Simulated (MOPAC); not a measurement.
**BSi2PH8 (SMILES BP[SiH2][SiH3]): AM1**

What is the electrostatic solvation energy at fixed shape (COSMO, water) of BSi2PH8 at AM1? 

The calculation is run with MOPAC 23.2.5.

7 further runs of the same task are left out: 1 that didn't finish, 6 set aside as unsound or not needed.

### 1 The structure to begin with

BSi2PH8 has 12 atoms, charge 0, and is taken as a singlet. SMILES: `BP[SiH2][SiH3]`. The shape is that of a GFN2-xTB optimisation. This is one conformer, not always the lowest.

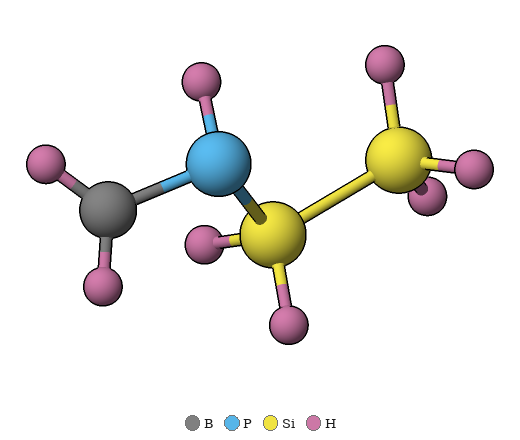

Viewed from a chosen angle; boron grey, phosphorus blue, silicon yellow, hydrogen pink.

### 2 Energy and forces at AM1

calc.mop reads:

```
AM1 DISP GRADIENTS BONDS 1SCF AUX(PRECISION=6) THREADS=1
gradient of BH8PSi2

B -0.317360 1 2.773900 1 0.389160 1
P 0.739470 1 1.284230 1 0.382700 1
Si -0.651340 1 -0.452700 1 0.179050 1
Si 0.600020 1 -2.343850 1 -0.316410 1
H -0.114540 1 3.664960 1 -0.338920 1
H -1.134150 1 2.851500 1 1.224390 1
H 1.302770 1 1.298240 1 -0.875540 1
H -1.343230 1 -0.488310 1 1.474190 1
H -1.706500 1 -0.166930 1 -0.812000 1
H 1.512020 1 -2.166760 1 -1.450030 1
H 1.409520 1 -2.806820 1 0.812100 1
H -0.296680 1 -3.447450 1 -0.668690 1
```

Command:

```
$ mopac calc.mop
```

calc.out:

```text
MOPAC v23.2.5
AM1 CALCULATION RESULTS
[...]
           Empirical Formula: H8 B P Si2  =    12 atoms
      MOLECULAR POINT GROUP   :   C1
[...]
     SCF FIELD WAS ACHIEVED
[...]
                              SUM =         34.67296 KCAL/MOL = FINAL HEAT OF FORMATION
          TOTAL ENERGY            =       -472.46230 EV
          ELECTRONIC ENERGY       =      -1646.43280 EV
          CORE-CORE REPULSION     =       1173.97051 EV
          COSMO AREA              =        159.67 SQUARE ANGSTROMS
          COSMO VOLUME            =        158.79 CUBIC ANGSTROMS
          GRADIENT NORM           =         68.04659          =       19.64336 PER ATOM
          IONIZATION POTENTIAL    =         10.001618 EV
          HOMO LUMO ENERGIES (EV) =        -10.002 -1.152
          NO. OF FILLED LEVELS    =         12
          MOLECULAR WEIGHT        =        106.0180         POINT GROUP:  C1
[...]
                             CARTESIAN COORDINATES
   1    B       -0.317360000     2.773900000     0.389160000
   2    P        0.739470000     1.284230000     0.382700000
   3   Si       -0.651340000    -0.452700000     0.179050000
   4   Si        0.600020000    -2.343850000    -0.316410000
   5    H       -0.114540000     3.664960000    -0.338920000
   6    H       -1.134150000     2.851500000     1.224390000
   7    H        1.302770000     1.298240000    -0.875540000
   8    H       -1.343230000    -0.488310000     1.474190000
   9    H       -1.706500000    -0.166930000    -0.812000000
  10    H        1.512020000    -2.166760000    -1.450030000
  11    H        1.409520000    -2.806820000     0.812100000
  12    H       -0.296680000    -3.447450000    -0.668690000
[...]
              NET ATOMIC CHARGES AND DIPOLE CONTRIBUTIONS
  ATOM NO.   TYPE          CHARGE      No. of ELECS.   s-Pop       p-Pop
    1          B           0.392409        2.6076     1.27737     1.33022
    2          P          -0.730476        5.7305     1.83509     3.89539
    3         Si           0.547352        3.4526     0.90406     2.54859
    4         Si           0.333518        3.6665     0.89518     2.77130
    5          H          -0.065003        1.0650     1.06500
    6          H          -0.057096        1.0571     1.05710
    7          H           0.161291        0.8387     0.83871
    8          H          -0.114107        1.1141     1.11411
    9          H          -0.147135        1.1471     1.14713
   10          H          -0.108075        1.1081     1.10808
   11          H          -0.096737        1.0967     1.09674
   12          H          -0.115942        1.1159     1.11594
 DIPOLE           X         Y         Z       TOTAL
 POINT-CHG.    -1.920    -0.409    -1.040     2.222
 HYBRID        -0.306     0.321    -1.235     1.312
 SUM           -2.227    -0.087    -2.275     3.185
[...]
 * JOB ENDED NORMALLY *
[...]
```

Wall time 0.04 s (1 thread of Arm Neoverse N1, shared host).

### 3 The energy at AM1 (COSMO water)

mol.xyz reads:

```xyz
12

B     -0.317360     2.773900     0.389160
P      0.739470     1.284230     0.382700
Si    -0.651340    -0.452700     0.179050
Si     0.600020    -2.343850    -0.316410
H     -0.114540     3.664960    -0.338920
H     -1.134150     2.851500     1.224390
H      1.302770     1.298240    -0.875540
H     -1.343230    -0.488310     1.474190
H     -1.706500    -0.166930    -0.812000
H      1.512020    -2.166760    -1.450030
H      1.409520    -2.806820     0.812100
H     -0.296680    -3.447450    -0.668690
```

mopac_ase.py reads:

```python
from ase.calculators.mopac import MOPAC
from ase.io import read

atoms = read("mol.xyz")
mopac = MOPAC(label="job", method="AM1", task="1SCF GRADIENTS EPS=78.4 ITRY=300 SHIFT=-5 PRECISE AUX(PRECISION=9) THREADS=1", charge=0)
atoms.calc = mopac
energy = atoms.get_potential_energy()
print(f"heat of formation: {energy:.6f} eV")
```

Command:

```
$ export ASE_MOPAC_COMMAND="mopac PREFIX.mop > /dev/null 2>&1"
$ python mopac_ase.py
```

The log of the run:

```text
heat of formation: 1.048086 eV
```

The calculator wrote job.mop:

```
AM1 1SCF GRADIENTS EPS=78.4 ITRY=300 SHIFT=-5 PRECISE AUX(PRECISION=9) THREADS=1 DISP RELSCF=0.0001 
Title: ASE calculation

 B  -0.31736 1 2.7739 1 0.38916 1
 P  0.73947 1 1.28423 1 0.3827 1
 Si -0.65134 1 -0.4527 1 0.17905 1
 Si 0.60002 1 -2.34385 1 -0.31641 1
 H  -0.11454 1 3.66496 1 -0.33892 1
 H  -1.13415 1 2.8515 1 1.22439 1
 H  1.30277 1 1.29824 1 -0.87554 1
 H  -1.34323 1 -0.48831 1 1.47419 1
 H  -1.7065 1 -0.16693 1 -0.812 1
 H  1.51202 1 -2.16676 1 -1.45003 1
 H  1.40952 1 -2.80682 1 0.8121 1
 H  -0.29668 1 -3.44745 1 -0.66869 1
```

Wall time 0.91 s (1 thread of Arm Neoverse N1, shared host).

### 4 What came out

At AM1:

| quantity | value |
| --- | --- |
| gas phase: total energy | -17.36267 Eh |
| gas phase: dipole moment | 3.18 D |
| gas phase: HOMO energy | -10.00 eV |
| gas phase: LUMO energy | -1.15 eV |
| gas phase: HOMO–LUMO gap | 8.85 eV |
| gas phase: heat of formation at this unrelaxed shape | 34.7 kcal/mol |
| gas phase: largest force on an atom | 1.627 eV/Å |
| COSMO, water: total energy | -17.37941 Eh |
| COSMO, water: dipole moment | 4.84 D |
| COSMO, water: HOMO energy | -10.63 eV |
| COSMO, water: LUMO energy | -1.05 eV |
| COSMO, water: HOMO–LUMO gap | 9.57 eV |
| COSMO, water: heat of formation at this unrelaxed shape | 24.2 kcal/mol |
| COSMO, water: largest force on an atom | 1.254 eV/Å |
| energy change from gas to solvent at fixed shape | -0.455 eV |

What this shows: The solvent model (COSMO, water) lowers the energy by 0.46 eV (−10.5 kcal/mol) at the same shape. It holds the electrostatic part alone, without cavity or dispersion terms. The largest force (gas phase) is 1.63 eV/Å: the shape isn't a stationary point for this species at this level.
